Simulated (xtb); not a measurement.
# Geometry relaxation, with input and output: C3H8P (charge +1) (part 1 of 5)

- system: C3H8P, charge +1, SMILES C=C[PH2+]C
- method: GFN1-xTB (xtb 6.7.1)

The geometry comes from this level: GFN2-xTB.

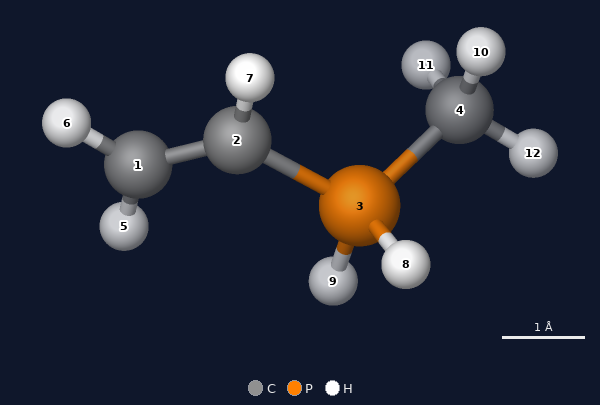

The structure as given in the input (ball-and-stick view, seen at a tilt; atoms are numbered from 1 in the order of the input).

## Results in brief

- outcome: converged
- electrons treated: 24
- total energy: −12.797071 hartree
- dispersion energy: −0.004015 hartree
- basis functions: 38
- HOMO: −17.94 eV
- LUMO: −13.18 eV
- zero-point energy: 0.095771 hartree
- wavenumbers, lowest and highest: 72 and 3156 cm⁻¹
- hardware: 1 thread of Intel Xeon @ 2.50GHz (Skylake/Cascade Lake), 128 GiB of memory available, shared host
- wall time: 1.2 s
- peak memory: 0.07 GiB

## The input (start.xyz)
```
12

C     -1.69123000     1.41827000    -0.00830000
C     -0.43495000     1.08173000     0.25904000
P      0.09972000    -0.60624000     0.51742000
C      1.43672000    -1.08963000    -0.59002000
H     -2.48678000     0.69284000    -0.08721000
H     -1.97106000     2.44876000    -0.15771000
H      0.35177000     1.82542000     0.33346000
H      0.52897000    -0.76211000     1.81669000
H     -0.97499000    -1.45164000     0.37249000
H      2.29060000    -0.42296000    -0.44867000
H      1.10338000    -1.02005000    -1.62729000
H      1.74786000    -2.11438000    -0.37990000
```

Command:
```bash
xtb start.xyz --gfn 1 --ohess vtight --chrg 1 -u 0 | tee run.log
```

## The program's output
```
* xtb version 6.7.1
   ID    Z sym.   atoms
    1    6 C      1, 2, 4
    2   15 P      3
    3    1 H      5-12

           -------------------------------------------------
          |                Calculation Setup                |
           -------------------------------------------------

          program call               : xtb start.xyz --gfn 1 --ohess vtight --chrg 1 -u 0
          coordinate file            : start.xyz
          omp threads                :                     1

           -------------------------------------------------
          |                 G F N 1 - x T B                 |
           -------------------------------------------------

      * Hamiltonian:
        H0-scaling (s, p, d)           1.850000    2.250000    2.000000
        zeta-weighting                 0.000000
      * Dispersion:
        s8                             2.400000
        a1                             0.630000
        a2                             5.000000
        s9                             0.000000
      * Repulsion:
        kExp                           1.500000
        rExp                           1.000000
      * Coulomb:
        alpha                          2.000000
        third order                    atomic
        anisotropic                    false
      * Halogen bond correction:
        rad-scale                      1.300000
        damping                        0.440000

          ...................................................
          :                      SETUP                      :
          :.................................................:
          :  # basis functions                  38          :
          :  # atomic orbitals                  37          :
          :  # shells                           25          :
          :  # electrons                        24          :
          :  # halogen bonds                     0          :
          :  max. iterations                   250          :
          :  Hamiltonian                  GFN1-xTB          :
          :  restarted?                      false          :
          :  GBSA solvation                  false          :
          :  PC potential                    false          :
          :  electronic temp.          300.0000000     K    :
          :  accuracy                    1.0000000          :
          :  -> integral cutoff          0.2500000E+02      :
          :  -> integral neglect         0.1000000E-07      :
          :  -> SCF convergence          0.1000000E-05 Eh   :
          :  -> wf. convergence          0.2000000E-04 e    :
          :  Broyden damping             0.4000000          :
          :  net charge                          1          :
          :  unpaired electrons                  0          :
          ...................................................

 iter      E             dE          RMSdq      gap      omega  full diag
   1    -12.9635930 -0.129636E+02  0.699E+00    4.84       0.0  T
   2    -12.9679721 -0.437915E-02  0.413E+00    4.76       1.0  T
   3    -12.7556278  0.212344E+00  0.268E+00    4.96       1.0  T
   4    -12.9877005 -0.232073E+00  0.397E-01    4.86       1.0  T
   5    -12.9903470 -0.264648E-02  0.672E-02    4.83       1.0  T
   6    -12.9905343 -0.187354E-03  0.121E-02    4.84       2.4  T
   7    -12.9905343  0.435670E-07  0.680E-03    4.84       4.2  T
   8    -12.9905353 -0.103651E-05  0.204E-03    4.84      14.1  T
   9    -12.9905352  0.697021E-07  0.157E-03    4.84      18.3  T
  10    -12.9905353 -0.787686E-07  0.454E-04    4.84      63.6  T
  11    -12.9905353 -0.664470E-08  0.782E-05    4.84     369.2  T
  12    -12.9905353 -0.204562E-09  0.112E-05    4.84    2574.3  T

   *** convergence criteria satisfied after 12 iterations ***

         #    Occupation            Energy/Eh            Energy/eV
      -------------------------------------------------------------
         1        2.0000           -1.0205472             -27.7705
       ...           ...                  ...                  ...
         6        2.0000           -0.7525967             -20.4792
         7        2.0000           -0.7403737             -20.1466
         8        2.0000           -0.7203156             -19.6008
         9        2.0000           -0.7172836             -19.5183
        10        2.0000           -0.7098175             -19.3151
        11        2.0000           -0.6762700             -18.4022
        12        2.0000           -0.6595005             -17.9459 (HOMO)
        13                         -0.4817520             -13.1091 (LUMO)
        14                         -0.4072787             -11.0826
        15                         -0.3977554             -10.8235
        16                         -0.3822221             -10.4008
        17                         -0.3194561              -8.6928
       ...                                ...                  ...
        37                          1.1255480              30.6277
      -------------------------------------------------------------
                  HL-Gap            0.1777485 Eh            4.8368 eV
             Fermi-level           -0.5706262 Eh          -15.5275 eV

 SCC (total)                   0 d,  0 h,  0 min,  0.013 sec
 SCC setup                      ...        0 min,  0.000 sec (  0.759%)
 Dispersion                     ...        0 min,  0.000 sec (  0.339%)
 classical contributions        ...        0 min,  0.000 sec (  0.200%)
 integral evaluation            ...        0 min,  0.003 sec ( 21.743%)
 iterations                     ...        0 min,  0.004 sec ( 31.718%)
 molecular gradient             ...        0 min,  0.006 sec ( 43.722%)
 printout                       ...        0 min,  0.000 sec (  1.432%)

         :::::::::::::::::::::::::::::::::::::::::::::::::::::
         ::                     SUMMARY                     ::
         :::::::::::::::::::::::::::::::::::::::::::::::::::::
         :: total energy             -12.796801944186 Eh    ::
         :: gradient norm              0.013262211420 Eh/a0 ::
         :: HOMO-LUMO gap              4.836783225522 eV    ::
         ::.................................................::
         :: SCC energy               -12.990535330359 Eh    ::
         :: -> electrostatic           0.109249156877 Eh    ::
         :: repulsion energy           0.197757055661 Eh    ::
         :: dispersion energy         -0.004023669488 Eh    ::
         :: halogen bond corr.         0.000000000000 Eh    ::
         :: add. restraining           0.000000000000 Eh    ::
         :: total charge               1.000000000000 e     ::
         :::::::::::::::::::::::::::::::::::::::::::::::::::::

      -----------------------------------------------------------
     |                   =====================                   |
     |                        A N C O P T                        |
     |                   =====================                   |
     |               Approximate Normal Coordinate               |
     |                Rational Function Optimizer                |
      -----------------------------------------------------------
      -----------------------------------------------------------
     |                   =====================                   |
     |                        A N C O P T                        |
     |                   =====================                   |
     |               Approximate Normal Coordinate               |
     |                Rational Function Optimizer                |
      -----------------------------------------------------------

          ...................................................
          :                      SETUP                      :
          :.................................................:
          :   optimization level         verytight          :
          :   max. optcycles                   240          :
          :   ANC micro-cycles                  20          :
          :   degrees of freedom                30          :
          :.................................................:
          :   RF solver                   davidson          :
          :   write xtbopt.log                true          :
          :   linear?                        false          :
          :   energy convergence         0.1000000E-06 Eh   :
          :   grad. convergence          0.2000000E-03 Eh/α :
          :   maxmium RF displ.          1.0000000          :
          :   Hlow (freq-cutoff)         0.1000000E-01      :
          :   Hmax (freq-cutoff)         5.0000000          :
          :   S6 in model hess.         20.0000000          :
          ...................................................

generating ANC from exact Hessian ...
Using Lindh-Hessian (1995)
 Shifting diagonal of input Hessian by    6.3030015579333999E-003
 Lowest  eigenvalues of input Hessian
    0.000000    0.000000    0.000000    0.000000    0.000000    0.000000
    0.010000    0.012553    0.013731    0.020485    0.024870    0.033218
    0.037130    0.045119    0.050421    0.053675    0.061557    0.078879
 Highest eigenvalues
    1.082443    1.102707    1.118730    1.179876    1.460496    1.894314

........................................................................
.............................. CYCLE    1 ..............................
........................................................................

 iter      E             dE          RMSdq      gap      omega  full diag
   1    -12.9905353 -0.129905E+02  0.865E-07    4.84       0.0  T
   2    -12.9905353  0.124345E-13  0.110E-06    4.84   26342.2  T
   3    -12.9905353 -0.444089E-13  0.325E-07    4.84   88751.8  T
     SCC iter.                  ...        0 min,  0.001 sec
     gradient                   ...        0 min,  0.007 sec
 * total energy  :   -12.7968019 Eh     change       -0.3826273E-11 Eh
   gradient norm :     0.0132622 Eh/α   predicted     0.0000000E+00 (-100.00%)
   displ. norm   :     0.0671750 α      lambda       -0.3227147E-03
   maximum displ.:     0.0353274 α      in ANC's #8, #2, #5, ...

........................................................................
.............................. CYCLE    2 ..............................
........................................................................

 iter      E             dE          RMSdq      gap      omega  full diag
   1    -12.9886331 -0.129886E+02  0.200E-02    4.78       0.0  T
   2    -12.9886352 -0.217413E-05  0.979E-03    4.79       2.9  T
   3    -12.9886354 -0.150820E-06  0.914E-03    4.78       3.2  T
   4    -12.9886376 -0.218250E-05  0.237E-03    4.78      12.2  T
   5    -12.9886376  0.882073E-08  0.887E-04    4.78      32.6  T
   6    -12.9886376 -0.122913E-07  0.416E-04    4.78      69.3  T
   7    -12.9886376 -0.209771E-08  0.610E-05    4.78     472.9  T
   8    -12.9886376 -0.469669E-10  0.482E-06    4.78    5990.4  T
     SCC iter.                  ...        0 min,  0.003 sec
     gradient                   ...        0 min,  0.006 sec
 * total energy  :   -12.7970089 Eh     change       -0.2069626E-03 Eh
   gradient norm :     0.0051347 Eh/α   predicted    -0.1620869E-03 ( -21.68%)
   displ. norm   :     0.0454114 α      lambda       -0.6623537E-04
   maximum displ.:     0.0363927 α      in ANC's #2, #3, #5, ...

........................................................................
.............................. CYCLE    3 ..............................
........................................................................

 iter      E             dE          RMSdq      gap      omega  full diag
   1    -12.9881782 -0.129882E+02  0.969E-03    4.76       0.0  T
   2    -12.9881790 -0.818864E-06  0.401E-03    4.76       7.2  T
   3    -12.9881789  0.126095E-06  0.403E-03    4.76       7.2  T
   4    -12.9881793 -0.353822E-06  0.131E-03    4.76      22.0  T
   5    -12.9881793  0.113534E-08  0.350E-04    4.76      82.5  T
   6    -12.9881793 -0.194094E-08  0.176E-04    4.76     163.7  T
   7    -12.9881793 -0.311415E-09  0.157E-05    4.76    1836.7  T
     SCC iter.                  ...        0 min,  0.002 sec
     gradient                   ...        0 min,  0.007 sec
 * total energy  :   -12.7970472 Eh     change       -0.3826248E-04 Eh
   gradient norm :     0.0013563 Eh/α   predicted    -0.3318451E-04 ( -13.27%)
   displ. norm   :     0.0453618 α      lambda       -0.1561695E-04
   maximum displ.:     0.0302133 α      in ANC's #2, #1, #3, ...

........................................................................
.............................. CYCLE    4 ..............................
........................................................................

 iter      E             dE          RMSdq      gap      omega  full diag
   1    -12.9883603 -0.129884E+02  0.442E-03    4.76       0.0  T
   2    -12.9883604 -0.679190E-07  0.241E-03    4.76      12.0  T
   3    -12.9883603  0.800315E-07  0.216E-03    4.76      13.4  T
   4    -12.9883604 -0.121292E-06  0.438E-04    4.76      65.9  T
   5    -12.9883604 -0.270370E-09  0.137E-04    4.76     210.0  T
   6    -12.9883604 -0.233968E-09  0.193E-05    4.76    1491.9  T
     SCC iter.                  ...        0 min,  0.002 sec
     gradient                   ...        0 min,  0.006 sec
 * total energy  :   -12.7970526 Eh     change       -0.5466983E-05 Eh
   gradient norm :     0.0016458 Eh/α   predicted    -0.7817556E-05 (  43.00%)
   displ. norm   :     0.0221338 α      lambda       -0.1034681E-04
   maximum displ.:     0.0147924 α      in ANC's #2, #9, #1, ...

........................................................................
.............................. CYCLE    5 ..............................
........................................................................
```
